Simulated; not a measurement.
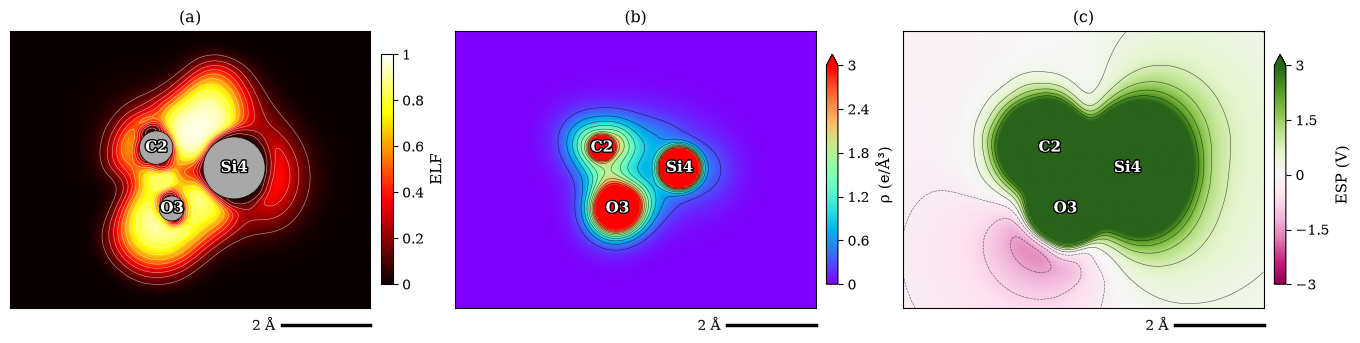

Figure. CH3FOSi (SMILES FC1O[SiH2]1). (a) electron localisation function; (b) total electron density; (c) molecular electrostatic potential on the plane of atoms O3, C2 and Si4. Grey discs cover the atomic cores in the ELF map.

Geometry: PBE0-D4/def2-TZVP.

Computed with RKS PBE0-D4/def2-TZVPP.

```json
{"atom": "F", "x (Å)": "-0.0781", "y (Å)": "-1.4934", "z (Å)": "1.2832"}
{"atom": "C", "x (Å)": "0.5154", "y (Å)": "-0.4953", "z (Å)": "0.5760"}
{"atom": "O", "x (Å)": "0.4791", "y (Å)": "-0.7228", "z (Å)": "-0.8227"}
{"atom": "Si", "x (Å)": "-0.4698", "y (Å)": "0.6184", "z (Å)": "-0.4721"}
{"atom": "H", "x (Å)": "1.5180", "y (Å)": "-0.3264", "z (Å)": "0.9667"}
{"atom": "H", "x (Å)": "-1.9295", "y (Å)": "0.4366", "z (Å)": "-0.5963"}
{"atom": "H", "x (Å)": "0.0262", "y (Å)": "1.9150", "z (Å)": "-0.9802"}
```

Read the bonding off the picture.

The section cuts through C, O and Si sites.
C–O (1.42 Å): ρ is about 2.1 e/Å³ halfway, with its minimum of 1.8 e/Å³ about 0.5 Å from C; the ELF peaks at about 0.85 between the atoms: a polar covalent bond.
Si–O (1.68 Å): the density is about 1.1 e/Å³ at the midpoint; the ELF peaks at about 0.85 between the atoms; a shared but strongly polarised pair.
C–Si (1.82 Å): ρ at the midpoint is about 0.92 e/Å³; the ELF peaks at about 0.80 between the atoms; localised, covalent bonding.
The ELF also peaks beside O3, away from the bonds: lone-pair regions.
Outside the dense part of the molecule the potential is most negative (−1.6 V) near O3.

Cost: the PBE0-D4/def2-TZVPP single point behind this (7 atoms in its input) took 2.2 s of wall time on 2 threads of Arm Neoverse V1. Command: `dft run in.yaml --threads 2 --pin off --events-out ev --progress --plain --max-ram 4352MiB`. The host was shared with other jobs. The program was a development build.
